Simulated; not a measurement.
**Molecular dynamics, with input and output: C$_{4}$H$_{15}$N$_{3}$OSi (part 1 of 2)**

C$_{4}$H$_{15}$N$_{3}$OSi, computed with RKS BLYP/STO-3G.

It belongs to a series of runs on one base structure; here: dynamics from the start.

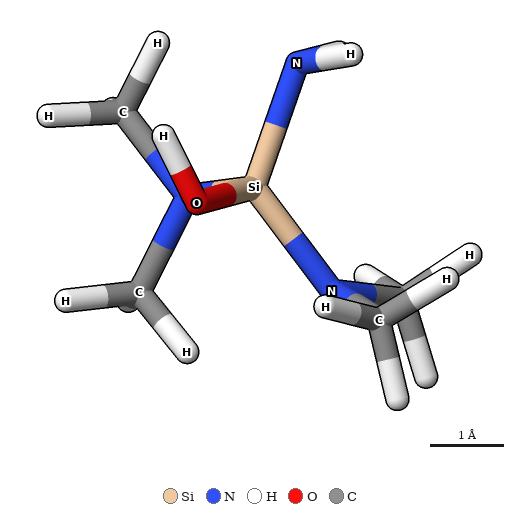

**Figure 1.** The structure as given in the input (stick view, seen at a tilt). Bond lengths as drawn: C–H 1.11 to 1.12 Å, C–N 1.51 Å, H–N 1.07 Å, H–O 1.04 Å, N–Si 1.78 to 1.81 Å and O–Si 1.73 Å.

The input:
```yaml
crystal:
  periodic: [false, false, false]
  atoms:
    - { symbol: Si, position_ang: [-0.184397, -0.064977, 0.028106] }
    - { symbol: "N", position_ang: [-0.363331, -0.0995, 1.826775] }
    - { symbol: H, position_ang: [-1.397207, -0.000532, 2.070771] }
    - { symbol: H, position_ang: [0.052885, 0.797907, 2.227969] }
    - { symbol: O, position_ang: [1.510827, -0.089354, -0.300378] }
    - { symbol: H, position_ang: [1.880633, -0.714537, 0.442167] }
    - { symbol: "N", position_ang: [-0.712242, 1.294625, -0.995431] }
    - { symbol: C, position_ang: [-2.156912, 1.725066, -0.898408] }
    - { symbol: H, position_ang: [-2.799119, 0.820231, -0.82071] }
    - { symbol: H, position_ang: [-2.374174, 2.388293, -0.019433] }
    - { symbol: H, position_ang: [-2.450135, 2.287904, -1.815404] }
    - { symbol: C, position_ang: [0.216822, 2.484123, -1.076526] }
    - { symbol: H, position_ang: [0.046249, 3.040551, -2.027731] }
    - { symbol: H, position_ang: [0.088917, 3.214942, -0.234955] }
    - { symbol: H, position_ang: [1.265132, 2.110785, -1.062704] }
    - { symbol: "N", position_ang: [-1.224018, -1.41129, -0.485709] }
    - { symbol: C, position_ang: [-1.161704, -2.693217, 0.312465] }
    - { symbol: H, position_ang: [-0.995472, -2.443334, 1.383405] }
    - { symbol: H, position_ang: [-2.122578, -3.25261, 0.220134] }
    - { symbol: H, position_ang: [-0.34288, -3.384078, -0.018371] }
    - { symbol: C, position_ang: [-1.305019, -1.691479, -1.968428] }
    - { symbol: H, position_ang: [-2.261642, -2.213247, -2.208653] }
    - { symbol: H, position_ang: [-1.277834, -0.723584, -2.515723] }
    - { symbol: H, position_ang: [-0.4685, -2.334887, -2.347529] }
basis:
  gaussian: { orbitals: STO-3G }
hamiltonian:
  xc: blyp
md:
  timestep: 1.0
  n_steps: 81
  ensemble: nve
  temperature: 700.0
  initial_velocities: maxwell_boltzmann
  seed: 411642
```

Machine: 1 thread of Intel Xeon @ 2.90GHz (Ice Lake), 32 GiB of memory available, shared host.

Command:
```bash
dft run input.yaml --threads 1 --pin off --max-ram 2048MiB --backend cpu --events-out ev --progress --plain --runs-dir out
```

The program's output:
```
Engine: dft, x86_64-unknown-linux-gnu
Functional definition: BLYP
  parameter beta = 0.0042
  parameter a = 0.04918
  parameter b = 0.132
  parameter c = 0.2533
  parameter d = 0.349
  exchange = b88_x(beta = beta)
  correlation = lyp_c(a = a, b = b, c = c, d = d)
967 factors; integrals over basis functions are off by at most 1.3e-5 eV
mean field evaluation 1: about -18546.7321 eV, gradient 3.8e1 eV
mean field evaluation 2: about -18542.8948 eV, gradient 5.3e1 eV
mean field evaluation 4: about -18551.3423 eV, gradient 3.2e0 eV
mean field evaluation 8: about -18551.1255 eV, gradient 1.3e-1 eV
mean field evaluation 16: about -18551.1255 eV, gradient 3.1e-5 eV
mean field -18551.12554312 eV, -681.7412893050 hartree, gradient 3.1e-5 eV, S^2 0.000000; 0 other end points of the search recorded, 0 dependent functions left out
the calculation of the forces begins
reference -18551.12592080 eV, -681.7413031846 hartree; 41, 41 occupied and 23, 23 virtual orbitals, 967 factors
md step     0: t =     0.00 fs  T =   700.0 K  F+E_penalty+E_count = -18551.12554312 eV  E_kin = 1.990604 eV  conserved = -18549.13493913 eV  (25 SCF iters)
these checks for a lower state are left out or cut short: starts, cluster_reference, orbital_swaps, neighbouring_geometries, increment
967 factors; integrals over basis functions are off by at most 1.5e-5 eV
mean field -18550.96466575 eV, -681.7353771708 hartree, gradient 1.2e-5 eV, S^2 0.000000; 0 other end points of the search recorded, 0 dependent functions left out
the calculation of the forces begins
reference -18550.96504328 eV, -681.7353910447 hartree; 41, 41 occupied and 23, 23 virtual orbitals, 967 factors
md step     1: t =     1.00 fs  T =   647.4 K  F+E_penalty+E_count = -18550.96466575 eV  E_kin = 1.840983 eV  conserved = -18549.12368314 eV  (27 SCF iters)
[... from here on the SCF iterations and repeated set-up lines of each step are left out, up to the last step ...]
md step     2: t =     2.00 fs  T =   544.3 K  F+E_penalty+E_count = -18550.65213995 eV  E_kin = 1.547926 eV  conserved = -18549.10421389 eV  (27 SCF iters)
md step     3: t =     3.00 fs  T =   476.4 K  F+E_penalty+E_count = -18550.46142271 eV  E_kin = 1.354714 eV  conserved = -18549.10670870 eV  (27 SCF iters)
md step     4: t =     4.00 fs  T =   440.7 K  F+E_penalty+E_count = -18550.37188068 eV  E_kin = 1.253244 eV  conserved = -18549.11863710 eV  (27 SCF iters)
md step     5: t =     5.00 fs  T =   385.8 K  F+E_penalty+E_count = -18550.21526414 eV  E_kin = 1.097140 eV  conserved = -18549.11812376 eV  (27 SCF iters)
md step     6: t =     6.00 fs  T =   311.0 K  F+E_penalty+E_count = -18549.99129851 eV  E_kin = 0.884347 eV  conserved = -18549.10695159 eV  (27 SCF iters)
md step     7: t =     7.00 fs  T =   269.7 K  F+E_penalty+E_count = -18549.86453057 eV  E_kin = 0.766858 eV  conserved = -18549.09767213 eV  (27 SCF iters)
md step     8: t =     8.00 fs  T =   305.4 K  F+E_penalty+E_count = -18549.97080545 eV  E_kin = 0.868497 eV  conserved = -18549.10230855 eV  (27 SCF iters)
md step     9: t =     9.00 fs  T =   393.7 K  F+E_penalty+E_count = -18550.23799735 eV  E_kin = 1.119448 eV  conserved = -18549.11854894 eV  (26 SCF iters)
md step    10: t =    10.00 fs  T =   459.3 K  F+E_penalty+E_count = -18550.43235588 eV  E_kin = 1.306047 eV  conserved = -18549.12630934 eV  (26 SCF iters)
md step    11: t =    11.00 fs  T =   469.3 K  F+E_penalty+E_count = -18550.45005858 eV  E_kin = 1.334643 eV  conserved = -18549.11541548 eV  (27 SCF iters)
md step    12: t =    12.00 fs  T =   467.8 K  F+E_penalty+E_count = -18550.43919775 eV  E_kin = 1.330164 eV  conserved = -18549.10903363 eV  (27 SCF iters)
md step    13: t =    13.00 fs  T =   484.3 K  F+E_penalty+E_count = -18550.49287629 eV  E_kin = 1.377130 eV  conserved = -18549.11574607 eV  (26 SCF iters)
md step    14: t =    14.00 fs  T =   492.0 K  F+E_penalty+E_count = -18550.51966774 eV  E_kin = 1.399037 eV  conserved = -18549.12063061 eV  (27 SCF iters)
md step    15: t =    15.00 fs  T =   465.9 K  F+E_penalty+E_count = -18550.44225017 eV  E_kin = 1.324748 eV  conserved = -18549.11750256 eV  (27 SCF iters)
md step    16: t =    16.00 fs  T =   418.5 K  F+E_penalty+E_count = -18550.30101085 eV  E_kin = 1.190013 eV  conserved = -18549.11099812 eV  (27 SCF iters)
md step    17: t =    17.00 fs  T =   380.5 K  F+E_penalty+E_count = -18550.19012230 eV  E_kin = 1.081956 eV  conserved = -18549.10816647 eV  (27 SCF iters)
md step    18: t =    18.00 fs  T =   365.6 K  F+E_penalty+E_count = -18550.15125790 eV  E_kin = 1.039753 eV  conserved = -18549.11150498 eV  (26 SCF iters)
md step    19: t =    19.00 fs  T =   357.8 K  F+E_penalty+E_count = -18550.13475708 eV  E_kin = 1.017572 eV  conserved = -18549.11718554 eV  (27 SCF iters)
md step    20: t =    20.00 fs  T =   334.0 K  F+E_penalty+E_count = -18550.06561702 eV  E_kin = 0.949913 eV  conserved = -18549.11570398 eV  (28 SCF iters)
md step    21: t =    21.00 fs  T =   300.2 K  F+E_penalty+E_count = -18549.96522450 eV  E_kin = 0.853640 eV  conserved = -18549.11158459 eV  (28 SCF iters)
md step    22: t =    22.00 fs  T =   273.6 K  F+E_penalty+E_count = -18549.89025353 eV  E_kin = 0.778038 eV  conserved = -18549.11221547 eV  (26 SCF iters)
md step    23: t =    23.00 fs  T =   254.8 K  F+E_penalty+E_count = -18549.83669264 eV  E_kin = 0.724541 eV  conserved = -18549.11215175 eV  (28 SCF iters)
md step    24: t =    24.00 fs  T =   242.2 K  F+E_penalty+E_count = -18549.79994946 eV  E_kin = 0.688689 eV  conserved = -18549.11126007 eV  (28 SCF iters)
md step    25: t =    25.00 fs  T =   239.4 K  F+E_penalty+E_count = -18549.79101119 eV  E_kin = 0.680821 eV  conserved = -18549.11018979 eV  (28 SCF iters)
md step    26: t =    26.00 fs  T =   251.3 K  F+E_penalty+E_count = -18549.82449439 eV  E_kin = 0.714741 eV  conserved = -18549.10975318 eV  (28 SCF iters)
md step    27: t =    27.00 fs  T =   279.2 K  F+E_penalty+E_count = -18549.90478408 eV  E_kin = 0.793869 eV  conserved = -18549.11091551 eV  (27 SCF iters)
md step    28: t =    28.00 fs  T =   315.8 K  F+E_penalty+E_count = -18550.01191960 eV  E_kin = 0.897955 eV  conserved = -18549.11396489 eV  (27 SCF iters)
md step    29: t =    29.00 fs  T =   348.1 K  F+E_penalty+E_count = -18550.10507241 eV  E_kin = 0.989909 eV  conserved = -18549.11516303 eV  (27 SCF iters)
md step    30: t =    30.00 fs  T =   372.2 K  F+E_penalty+E_count = -18550.17255964 eV  E_kin = 1.058304 eV  conserved = -18549.11425521 eV  (27 SCF iters)
md step    31: t =    31.00 fs  T =   389.2 K  F+E_penalty+E_count = -18550.22408827 eV  E_kin = 1.106690 eV  conserved = -18549.11739861 eV  (27 SCF iters)
md step    32: t =    32.00 fs  T =   387.8 K  F+E_penalty+E_count = -18550.22074432 eV  E_kin = 1.102705 eV  conserved = -18549.11803980 eV  (27 SCF iters)
md step    33: t =    33.00 fs  T =   364.6 K  F+E_penalty+E_count = -18550.15132479 eV  E_kin = 1.036872 eV  conserved = -18549.11445251 eV  (27 SCF iters)
md step    34: t =    34.00 fs  T =   333.6 K  F+E_penalty+E_count = -18550.06134718 eV  E_kin = 0.948610 eV  conserved = -18549.11273714 eV  (27 SCF iters)
md step    35: t =    35.00 fs  T =   303.1 K  F+E_penalty+E_count = -18549.97537330 eV  E_kin = 0.861906 eV  conserved = -18549.11346737 eV  (27 SCF iters)
md step    36: t =    36.00 fs  T =   271.5 K  F+E_penalty+E_count = -18549.88522149 eV  E_kin = 0.772125 eV  conserved = -18549.11309663 eV  (28 SCF iters)
md step    37: t =    37.00 fs  T =   241.1 K  F+E_penalty+E_count = -18549.79685840 eV  E_kin = 0.685617 eV  conserved = -18549.11124100 eV  (26 SCF iters)
md step    38: t =    38.00 fs  T =   222.6 K  F+E_penalty+E_count = -18549.74157004 eV  E_kin = 0.632936 eV  conserved = -18549.10863423 eV  (28 SCF iters)
md step    39: t =    39.00 fs  T =   231.1 K  F+E_penalty+E_count = -18549.76438793 eV  E_kin = 0.657242 eV  conserved = -18549.10714550 eV  (28 SCF iters)
md step    40: t =    40.00 fs  T =   270.4 K  F+E_penalty+E_count = -18549.88246811 eV  E_kin = 0.768965 eV  conserved = -18549.11350348 eV  (27 SCF iters)
md step    41: t =    41.00 fs  T =   311.5 K  F+E_penalty+E_count = -18550.00562870 eV  E_kin = 0.885860 eV  conserved = -18549.11976826 eV  (27 SCF iters)
md step    42: t =    42.00 fs  T =   327.9 K  F+E_penalty+E_count = -18550.04785575 eV  E_kin = 0.932418 eV  conserved = -18549.11543727 eV  (27 SCF iters)
md step    43: t =    43.00 fs  T =   334.3 K  F+E_penalty+E_count = -18550.06178115 eV  E_kin = 0.950546 eV  conserved = -18549.11123560 eV  (28 SCF iters)
md step    44: t =    44.00 fs  T =   348.1 K  F+E_penalty+E_count = -18550.10430802 eV  E_kin = 0.989759 eV  conserved = -18549.11454919 eV  (28 SCF iters)
md step    45: t =    45.00 fs  T =   356.2 K  F+E_penalty+E_count = -18550.13110441 eV  E_kin = 1.013049 eV  conserved = -18549.11805553 eV  (28 SCF iters)
md step    46: t =    46.00 fs  T =   342.1 K  F+E_penalty+E_count = -18550.08946759 eV  E_kin = 0.972942 eV  conserved = -18549.11652518 eV  (27 SCF iters)
md step    47: t =    47.00 fs  T =   311.6 K  F+E_penalty+E_count = -18549.99837999 eV  E_kin = 0.886056 eV  conserved = -18549.11232397 eV  (28 SCF iters)
md step    48: t =    48.00 fs  T =   286.6 K  F+E_penalty+E_count = -18549.92311976 eV  E_kin = 0.814966 eV  conserved = -18549.10815328 eV  (28 SCF iters)
md step    49: t =    49.00 fs  T =   286.8 K  F+E_penalty+E_count = -18549.92493080 eV  E_kin = 0.815720 eV  conserved = -18549.10921111 eV  (28 SCF iters)
md step    50: t =    50.00 fs  T =   303.9 K  F+E_penalty+E_count = -18549.98171139 eV  E_kin = 0.864314 eV  conserved = -18549.11739749 eV  (28 SCF iters)
md step    51: t =    51.00 fs  T =   303.4 K  F+E_penalty+E_count = -18549.98151813 eV  E_kin = 0.862797 eV  conserved = -18549.11872071 eV  (27 SCF iters)
md step    52: t =    52.00 fs  T =   281.4 K  F+E_penalty+E_count = -18549.90995715 eV  E_kin = 0.800120 eV  conserved = -18549.10983684 eV  (28 SCF iters)
md step    53: t =    53.00 fs  T =   274.8 K  F+E_penalty+E_count = -18549.88883925 eV  E_kin = 0.781481 eV  conserved = -18549.10735841 eV  (28 SCF iters)
md step    54: t =    54.00 fs  T =   295.2 K  F+E_penalty+E_count = -18549.95412792 eV  E_kin = 0.839560 eV  conserved = -18549.11456761 eV  (27 SCF iters)
md step    55: t =    55.00 fs  T =   311.6 K  F+E_penalty+E_count = -18550.00447395 eV  E_kin = 0.885983 eV  conserved = -18549.11849096 eV  (28 SCF iters)
md step    56: t =    56.00 fs  T =   302.5 K  F+E_penalty+E_count = -18549.97561468 eV  E_kin = 0.860130 eV  conserved = -18549.11548453 eV  (26 SCF iters)
md step    57: t =    57.00 fs  T =   280.8 K  F+E_penalty+E_count = -18549.90838485 eV  E_kin = 0.798407 eV  conserved = -18549.10997753 eV  (28 SCF iters)
md step    58: t =    58.00 fs  T =   274.8 K  F+E_penalty+E_count = -18549.88816088 eV  E_kin = 0.781491 eV  conserved = -18549.10667033 eV  (28 SCF iters)
md step    59: t =    59.00 fs  T =   298.6 K  F+E_penalty+E_count = -18549.96084606 eV  E_kin = 0.849261 eV  conserved = -18549.11158519 eV  (27 SCF iters)
md step    60: t =    60.00 fs  T =   327.6 K  F+E_penalty+E_count = -18550.05160752 eV  E_kin = 0.931486 eV  conserved = -18549.12012139 eV  (27 SCF iters)
md step    61: t =    61.00 fs  T =   325.9 K  F+E_penalty+E_count = -18550.04421371 eV  E_kin = 0.926873 eV  conserved = -18549.11734093 eV  (26 SCF iters)
md step    62: t =    62.00 fs  T =   306.6 K  F+E_penalty+E_count = -18549.97960155 eV  E_kin = 0.871772 eV  conserved = -18549.10782940 eV  (27 SCF iters)
md step    63: t =    63.00 fs  T =   309.3 K  F+E_penalty+E_count = -18549.98891256 eV  E_kin = 0.879554 eV  conserved = -18549.10935820 eV  (28 SCF iters)
md step    64: t =    64.00 fs  T =   330.3 K  F+E_penalty+E_count = -18550.05662892 eV  E_kin = 0.939226 eV  conserved = -18549.11740338 eV  (28 SCF iters)
md step    65: t =    65.00 fs  T =   334.1 K  F+E_penalty+E_count = -18550.06903287 eV  E_kin = 0.950136 eV  conserved = -18549.11889660 eV  (27 SCF iters)
md step    66: t =    66.00 fs  T =   310.9 K  F+E_penalty+E_count = -18549.99792881 eV  E_kin = 0.884020 eV  conserved = -18549.11390862 eV  (27 SCF iters)
md step    67: t =    67.00 fs  T =   284.7 K  F+E_penalty+E_count = -18549.91718636 eV  E_kin = 0.809510 eV  conserved = -18549.10767631 eV  (28 SCF iters)
md step    68: t =    68.00 fs  T =   286.3 K  F+E_penalty+E_count = -18549.92093629 eV  E_kin = 0.814069 eV  conserved = -18549.10686680 eV  (28 SCF iters)
md step    69: t =    69.00 fs  T =   316.7 K  F+E_penalty+E_count = -18550.01617800 eV  E_kin = 0.900536 eV  conserved = -18549.11564171 eV  (27 SCF iters)
md step    70: t =    70.00 fs  T =   336.8 K  F+E_penalty+E_count = -18550.07919022 eV  E_kin = 0.957715 eV  conserved = -18549.12147507 eV  (27 SCF iters)
md step    71: t =    71.00 fs  T =   326.2 K  F+E_penalty+E_count = -18550.03950804 eV  E_kin = 0.927692 eV  conserved = -18549.11181618 eV  (26 SCF iters)
md step    72: t =    72.00 fs  T =   326.8 K  F+E_penalty+E_count = -18550.03407152 eV  E_kin = 0.929232 eV  conserved = -18549.10483903 eV  (26 SCF iters)
md step    73: t =    73.00 fs  T =   367.0 K  F+E_penalty+E_count = -18550.15825049 eV  E_kin = 1.043696 eV  conserved = -18549.11455442 eV  (26 SCF iters)
md step    74: t =    74.00 fs  T =   407.0 K  F+E_penalty+E_count = -18550.28003853 eV  E_kin = 1.157345 eV  conserved = -18549.12269306 eV  (27 SCF iters)
md step    75: t =    75.00 fs  T =   405.7 K  F+E_penalty+E_count = -18550.27374335 eV  E_kin = 1.153836 eV  conserved = -18549.11990750 eV  (26 SCF iters)
md step    76: t =    76.00 fs  T =   373.8 K  F+E_penalty+E_count = -18550.17430914 eV  E_kin = 1.062848 eV  conserved = -18549.11146096 eV  (26 SCF iters)
md step    77: t =    77.00 fs  T =   352.2 K  F+E_penalty+E_count = -18550.10796680 eV  E_kin = 1.001696 eV  conserved = -18549.10627086 eV  (27 SCF iters)
md step    78: t =    78.00 fs  T =   364.7 K  F+E_penalty+E_count = -18550.14864473 eV  E_kin = 1.036994 eV  conserved = -18549.11165076 eV  (27 SCF iters)
```
